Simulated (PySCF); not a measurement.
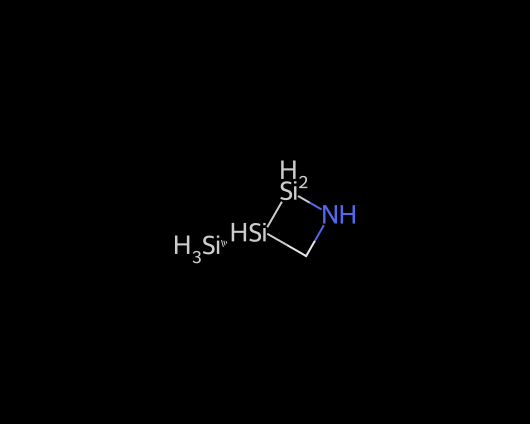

Skeletal drawing of a molecule.

Write the SMILES.

Answer. [SiH3][Si@H]1CN[SiH2]1

What is the molecular formula?

Answer. CH9NSi3.

An optimisation with PBE0-D3(BJ)/def2-SVP gave a structure of which point group?

Answer. C1.

More results for the same structure follow; atom numbers are the same in all pictures, views and colours differ. The computed structure is the end point of a PBE0-D3(BJ)/def2-SVP optimisation. No frequency run is at hand to confirm it as a minimum.

## Geometry

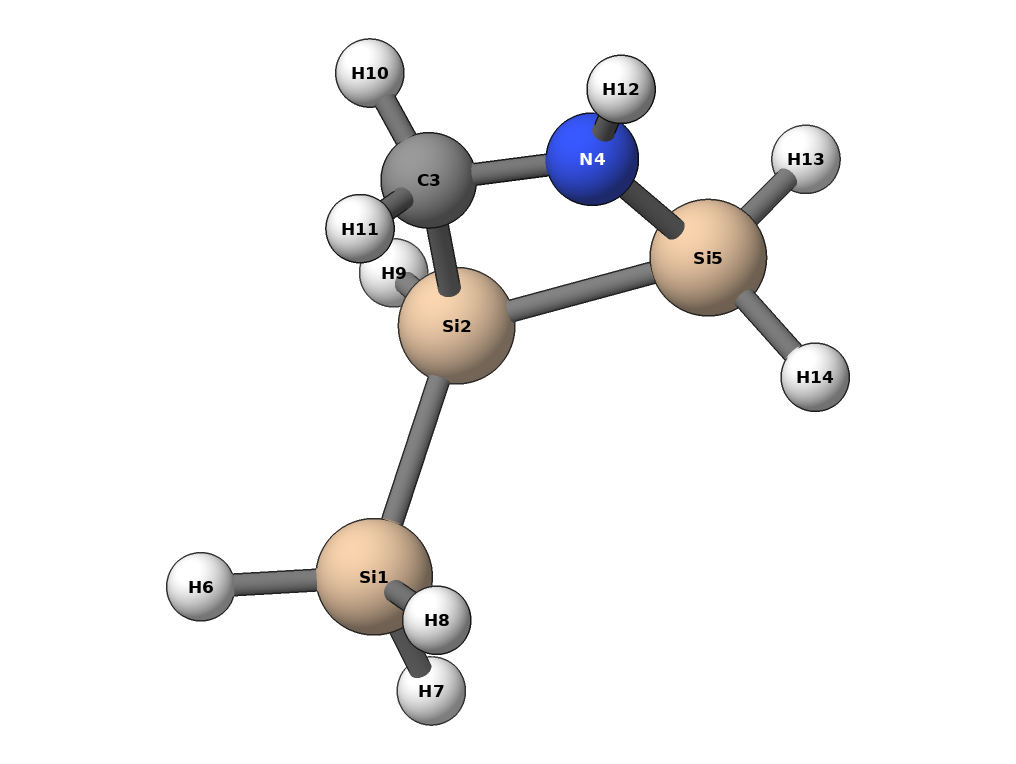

The atoms are numbered. No frequency run is at hand to confirm it as a minimum.

List the bonds and their lengths.

```csv
bond,length (Å),order
Si1–Si2,2.337,single
Si1–H6,1.497,single
Si1–H7,1.496,single
Si1–H8,1.496,single
Si2–C3,1.937,single
Si2–Si5,2.335,single
Si2–H9,1.496,single
C3–N4,1.459,single
C3–H10,1.107,single
C3–H11,1.107,single
N4–Si5,1.743,single
N4–H12,1.014,single
Si5–H13,1.501,single
Si5–H14,1.500,single
```

## Levels of theory compared

No frequency run is at hand to confirm it as a minimum. Program: PySCF 2.14.0.

Compare HOMO–LUMO gap (eV), dipole (D) at these levels: B3LYP/pcSseg-1; B97-D/pcSseg-1; BHandHLYP/pcSseg-1; BP86/pcSseg-1; CAM-B3LYP/pcSseg-1; LC-wPBE/pcSseg-1; LDA/pcSseg-1; PBE/pcSseg-1; PBE0/6-31G; WP04/pcSseg-1.

```tsv
level	HOMO–LUMO gap (eV)	dipole (D)
B3LYP/pcSseg-1	5.94	0.85
B97-D/pcSseg-1	4.34	0.92
BHandHLYP/pcSseg-1	8.50	0.75
BP86/pcSseg-1	4.23	0.98
CAM-B3LYP/pcSseg-1	8.73	0.78
LC-wPBE/pcSseg-1	11.15	0.77
LDA/pcSseg-1	4.08	0.99
PBE/pcSseg-1	4.19	0.98
PBE0/6-31G	6.14	0.77
WP04/pcSseg-1	5.70	0.65
```

## NMR shielding

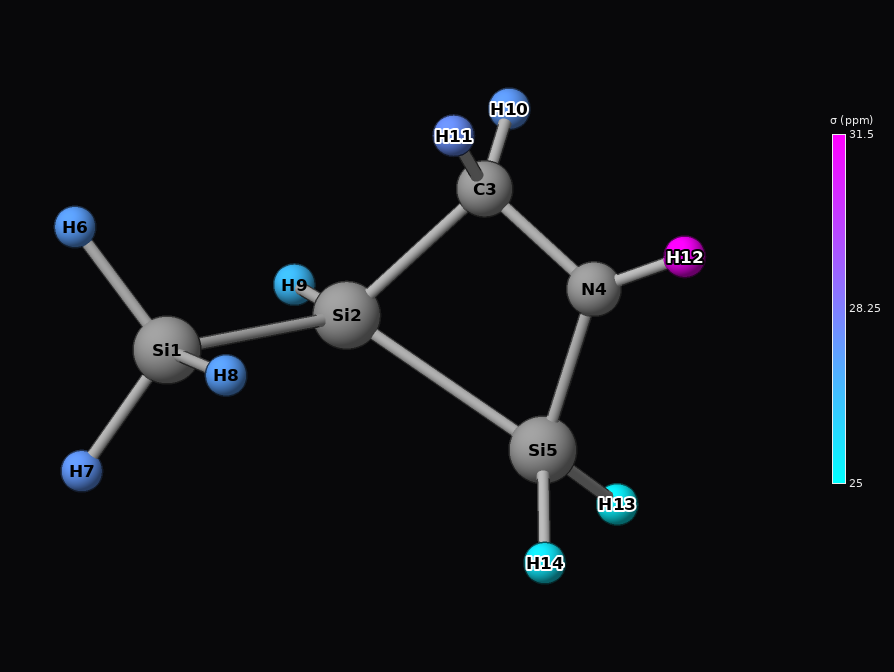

Atoms are coloured by their isotropic NMR shieldings (H only, the others grey). No frequency run is at hand to confirm it as a minimum. Method: GIAO OPBE/pcSseg-1 NMR shielding, non-relativistic, gas phase (PySCF 2.14.0).

Which H atom is the most shielded (lowest chemical shift)?

Answer. H12 (31.46 ppm).

Which H atom is the least shielded (highest chemical shift)?

Answer. H13 (25.30 ppm).

How wide is the range of H shifts?

Answer. 6.16 ppm.

List the isotropic NMR shieldings of the H atoms.

```
atom  σ (ppm)
  H6    27.37
  H7    27.55
  H8    27.34
  H9    26.63
 H10    27.47
 H11    27.76
 H12    31.46
 H13    25.30
 H14    25.50
```

## Quadrupole coupling

No frequency run is at hand to confirm it as a minimum. Electric field gradients from the ground-state density, PBE0/6-31G (PySCF 2.14.0), non-relativistic apart from any core potentials.

Give the largest field-gradient component, the quadrupole coupling constant and the asymmetry for 14N at N4 (Q = 20.44 mb).

| atom | V_zz (a.u.) | e²qQ/h (MHz) | η |
| --- | --- | --- | --- |
| N4 | −1.141 | −5.48 | 0.24 |

## Ring current

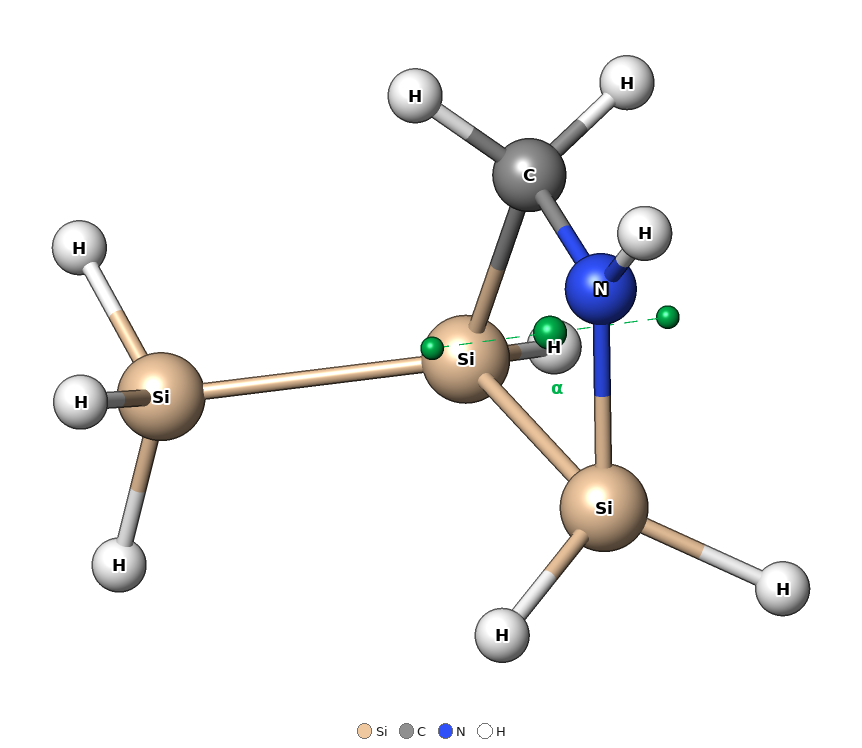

The small points mark where nucleus-independent chemical shifts (NICS) were computed: at the centre of each lettered ring and 1 Å above and below it. No frequency run is at hand to confirm it as a minimum. Properties computed with GIAO mPW1PW91/pcSseg-1 NMR shielding, non-relativistic, gas phase (PySCF 2.14.0).

Give NICS(0), NICS(1) and the out-of-plane component NICS(1)zz for each ring (means of the two sides).

```tsv
ring	members	NICS(0)	NICS(1)	NICS(1)zz
α	CNSi2	−2.4	−0.6	4.2
```

Values in ppm.

Cost: 13 timed runs behind this (inputs of 14 atoms) took 7.3 to 89 s of wall time each (median 18 s), on one thread of Arm Neoverse V1. Among them: PBE0/6-31G NMR shielding, 7.3 s; WP04/pcSseg-1 NMR shielding, 13 s; LDA/pcSseg-1 NMR shielding, 17 s; OPBE/pcSseg-1 NMR shielding, 20 s; B97-D/pcSseg-1 NMR shielding, 20 s; PBE0-D3(BJ)/def2-SVP geometry optimisation, 89 s. This isn't a like-for-like benchmark. The hosts were shared with other jobs.
